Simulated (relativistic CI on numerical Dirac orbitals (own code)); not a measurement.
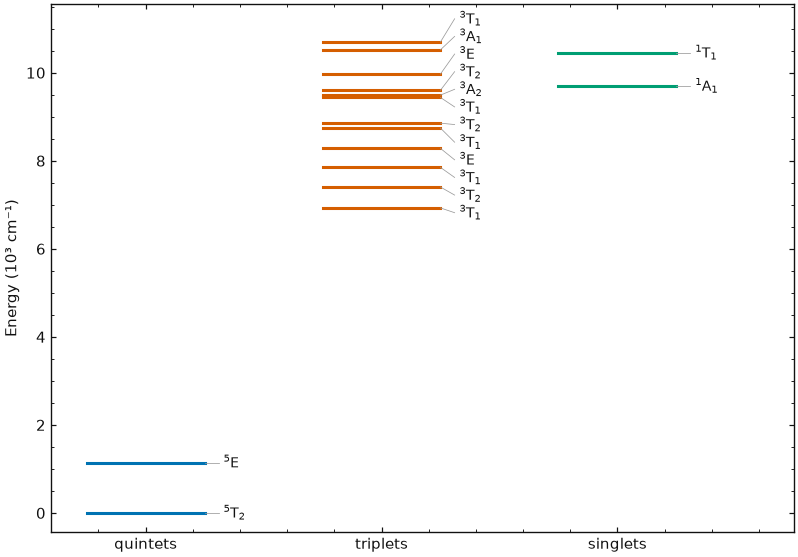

Terms of d⁶ with B = 380 and C = 1,490 cm⁻¹ in a field of Oh symmetry with 10Dq = 1,140 cm⁻¹. Parametric ligand-field model of a d shell (Racah B and C, crystal field, no spin-orbit coupling), computed by exact diagonalisation.

What absorption bands follow from this ladder?

The ground term is ⁵T₂, high spin, with 2.0 electrons in the e pair. Lowest spin-allowed bands: ⁵E at 1,140 cm⁻¹. Lowest spin-forbidden terms: ³T₁ at 6,930 cm⁻¹ and ³T₂ at 7,400 cm⁻¹.
